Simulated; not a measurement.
## Single-point calculation, with input and output: BeSe$_{3}$

BeSe$_{3}$ (4 atoms in the cell), computed with DFT, PBE, plane waves, PAW.

The structure was made by a generator, so it may or may not be a known phase. The run did not end well.

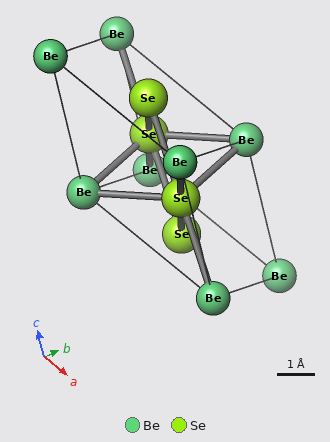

Figure 1. The structure (ball-and-stick view of the cell of the calculation, seen slightly off an axis). Near neighbours in the crystal (not all of them lie inside the picture): Be has 8 Se at 2.86 Å; Se has 4 Be at 2.86 Å and 4 Se at 2.86 Å; Se has 8 Se at 2.86 Å.

### The input
```yaml
crystal:
  lattice:
    - [-2.3365013921, 2.3365013921, 3.3041753939]
    - [2.3365013921, -2.3365013921, 3.3041753939]
    - [2.3365013921, 2.3365013921, -3.3041753939]
  atoms:
    - { symbol: Be, position: [0.0, 0.0, 0.0] }
    - { symbol: Se, position: [0.75, 0.25, 0.5] }
    - { symbol: Se, position: [0.25, 0.75, 0.5] }
    - { symbol: Se, position: [0.5, 0.5, 0.0] }
basis:
  ecutwfc: 420
kpoints:
  mp_grid: { grid: [14, 14, 14] }
hamiltonian:
  xc: pbe
scf:
  occupations: { method: gaussian, width: 0.1 }
  mixing: { algorithm: anderson, beta: 1.0, ndim: 1, preconditioner: none }
  max_iter: 50
output:
  forces: true
  eigenvalues: true
  stress: true
```

Launch command:
```bash
dft run input.yaml --threads 1 --pin off --max-ram 2560MiB --backend cpu --events-out ev --progress --plain --runs-dir out
```

### Output
```
Warning: 32 symmetry operations that the atoms keep within the bar at which the run's group was sought (crystal.symmetry.tolerance 1.0e-5, or twice it) were not taken beside the 16 unitary ones that the detection took (of a slab, those that keep its plane). If the more symmetric cell is meant, write the vectors of crystal.lattice to more decimals, or, with the positions in fractional coordinates, give it by lengths and angles (which lays the cell in the standard orientation, to which the deck's other Cartesian keys then refer), with the lengths that are meant to be equal typed equal, the angles likewise, and each angle that the symmetry fixes typed at its exact value (of a frozen-density pass: in the run whose state it reads). The detection then takes those 32 too, where the atoms keep them as a group. The lattice (crystal.lattice as typed, or as saved on a frozen-density pass laid at its state's geometry) misses each of them by more than the tolerance, the farthest off changing a squared length by the fraction 8.3e-5. The run does not impose them: its cell is that one, or, where this deck is also told that its lattice was moved onto its group, that cell laid onto the operations that were taken. If the cell is strained on purpose, what lies past the tolerance is rightly left out.
Engine: dft, aarch64-unknown-linux-gnu
Pseudopotentials: kind: paw
Pseudopotential: Be, paw, valence charge 2, recommended cutoff 420 eV (normal), Be.paw
Pseudopotential: Se, paw, valence charge 16, recommended cutoff 420 eV (normal), Se.paw
Functional definition: PBE
  parameter kappa = 0.804
  parameter beta = 0.06672455060314922
  exchange = pbe_x(kappa = kappa, mu = beta*pi^2/3)
  correlation = pbe_c(beta = beta)
Crystal: 4 atoms, lattice volume = 72.153 Å³
Basis set: ecut = 420 eV, 1411 PW (Γ), exchange–correlation on 64×64×64 points (8 copies of the dense FFT grid, shifted against one another)
Bands: 30, of which v1, the nominal top of the filled ones, is band 25 counted from 1 (24 counted from 0)
Symmetry: 16 space group operations
Space group: I4/mmm (ITA 139), of the structure as read, at distance tolerance 4.2e-5 Å
k-points: 244 of 2744
Non-local potential: Be, projectors of the file, l = 0: 2, l = 1: 2, l = 2: 1
Non-local potential: Se, projectors of the file, l = 0: 2, l = 1: 2, l = 2: 3, l = 3: 1
PAW form: soft (Blöchl's): semilocal exchange-correlation on the pseudo side does not see the compensation charge
PAW one-centre angular grid: Be, 110 points (default); XC on 64 Gauss nodes
PAW one-centre angular grid: Se, 590 points (default); XC on 64 Gauss nodes
Initial density: superposition of atomic densities (neutral atoms: chi_scale 0, normalization atom), corrected by the library's trained network
Initial wavefunctions: pseudopotential atomic-orbital guess
Functional: x = pbe(κ = 0.804, μ = 0.2195149727645171), c = pbe(β = 0.06672455060314922)
SCF iter   1: F=—  HF=-16497.148601 eV  |F-HF|=—  |Δ(HF+E_count)|=         —  Δρ=2.98e-3  dr2=8.55e-3  ethr=1.77e-3  ⟨swp⟩=7.1  Hψ=29428  notcnv=0
SCF iter   2: F=—  HF=-16497.152363 eV  |F-HF|=—  |Δ(HF+E_count)|=   3.76e-3  Δρ=3.43e-3  dr2=2.22e-2  ethr=1.71e-5  ⟨swp⟩=2.0  Hψ=16431  notcnv=0  defer=98
SCF iter   3: F=—  HF=-16497.182146 eV  |F-HF|=—  |Δ(HF+E_count)|=   2.98e-2  Δρ=9.23e-3  dr2=1.52e-1  ethr=1.71e-5  ⟨swp⟩=2.0  Hψ=14446  notcnv=0  defer=98
SCF iter   4: F=—  HF=-16497.471609 eV  |F-HF|=—  |Δ(HF+E_count)|=   2.89e-1  Δρ=3.00e-2  dr2=1.49e0  ethr=1.71e-5  ⟨swp⟩=3.1  Hψ=17862  notcnv=0  defer=96
SCF iter   5: F=—  HF=-16500.320114 eV  |F-HF|=—  |Δ(HF+E_count)|=    2.85e0  Δρ=8.45e-2  dr2=1.18e1  ethr=1.71e-5  ⟨swp⟩=4.0  Hψ=23739  notcnv=0  defer=90
SCF iter   6: F=—  HF=-16517.384961 eV  |F-HF|=—  |Δ(HF+E_count)|=    1.71e1  Δρ=1.92e-1  dr2=5.67e1  ethr=1.71e-5  ⟨swp⟩=5.5  Hψ=31232  notcnv=1  defer=174
SCF iter   7: F=—  HF=-16570.574115 eV  |F-HF|=—  |Δ(HF+E_count)|=    5.32e1  Δρ=3.23e-1  dr2=1.69e2  ethr=1.71e-5  ⟨swp⟩=10.4  Hψ=45332  notcnv=0  defer=238
SCF iter   8: F=—  HF=-16682.265959 eV  |F-HF|=—  |Δ(HF+E_count)|=    1.12e2  Δρ=5.70e-1  dr2=5.86e2  ethr=1.71e-5  ⟨swp⟩=12.8  Hψ=67219  notcnv=0  defer=219
SCF iter   9: F=—  HF=-17521.601334 eV  |F-HF|=—  |Δ(HF+E_count)|=    8.39e2  Δρ=1.83e0  dr2=3.61e3  ethr=1.71e-5  ⟨swp⟩=33.5  Hψ=148792  notcnv=3  defer=640
SCF iter  10: F=—  HF=-23977.545068 eV  |F-HF|=—  |Δ(HF+E_count)|=    6.46e3  Δρ=5.34e0  dr2=2.52e4  ethr=1.71e-5  ⟨swp⟩=29.6  Hψ=264583  notcnv=13  defer=851
SCF iter  11: F=—  HF=-39452.402918 eV  |F-HF|=—  |Δ(HF+E_count)|=    1.55e4  Δρ=6.47e0  dr2=3.28e4  ethr=1.71e-5  ⟨swp⟩=46.0  Hψ=441942  notcnv=1568  defer=1165
```

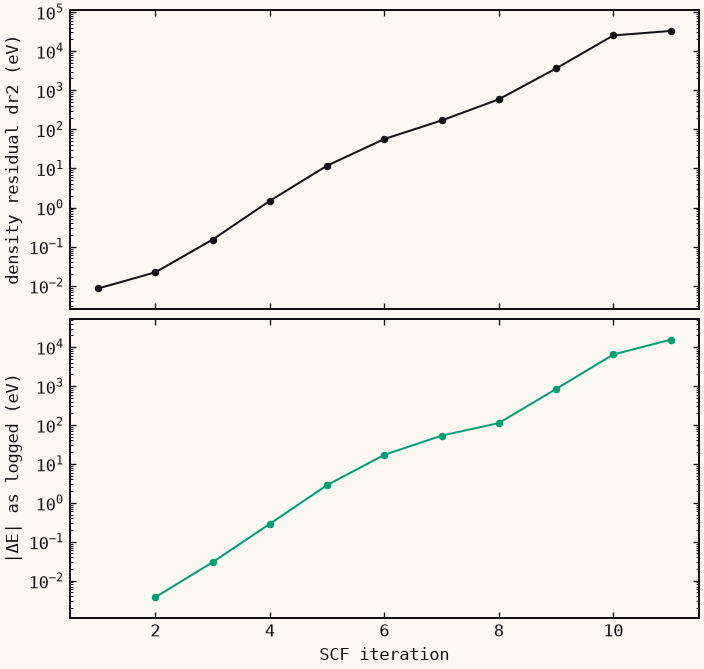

Figure 2. Convergence of the self-consistent field: density residual dr2 and size of the energy change against the SCF iteration. The run ended after 11 iterations.

### What the run reported

```csv
quantity,value
outcome,stopped at the time limit
space group (tolerance 0.01 Å),Fm-3m (225)
hardware,"1 thread of Arm Neoverse V2, 24 GiB of memory available, shared host"
wall time,2.7 min
peak memory,0.56 GiB
```

### Diagnosis

The input was spoiled on purpose: mixing far too strong (`scf.mixing`). Undamped mixing lets the charge slosh. The run was cut off by its time limit, so the output is incomplete. Warnings of the run: near-symmetries of the structure were not used.
